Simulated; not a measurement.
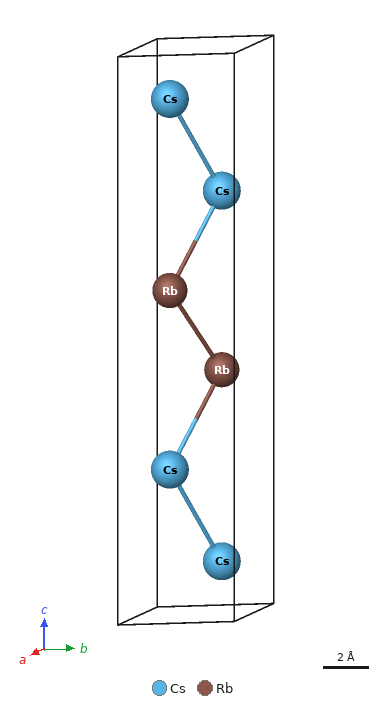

This ball-and-stick model is shown slightly off an axis. Thin lines show the conventional unit cell, with boundary atoms drawn in all their periodic places.

Cs₂Rb, space group P-3m1 (No. 164), a = 5.336 Å, b = 5.336 Å, c = 25.942 Å, α = 90.00°, β = 90.00°, γ = 120.00°. The initial geometry was a structure type filled with these elements by a generator (whether the compound takes this form wasn't checked). Earlier steps of the study may have refined or changed the cell and positions. It was run through an electronic-structure code as a DFT input.

This one geometry was computed with an electronic-structure code (DFT, plane waves, PAW) at three levels of theory: PBEsol, PBE and r2SCAN.

How does the band gap change with the level of theory?

All levels give a metal.

Collect the results in a table.

| level | cutoff (eV) | k-mesh of the run's cell | gap (eV) | pressure (GPa) |
| --- | --- | --- | --- | --- |
| PBEsol | 420 | 12×12×2 | metal | -0.1 |
| PBE | 420 | 12×12×2 | metal | 0.0 |
| r2SCAN | 500 | 12×12×2 | metal | 0.2 |

Gaps are taken on the k-mesh, the band path or extra points of each run.

Wall time of the runs with 6 atoms in the input: PBEsol single point, 4.8 min; PBE single point, 5 min; r2SCAN single point, 8.4 min. They ran on one thread of Intel Xeon Platinum 8259CL (Skylake/Cascade Lake). The times give a sense of scale, and aren't a controlled comparison. The hosts were shared with other jobs. The program was a development build.
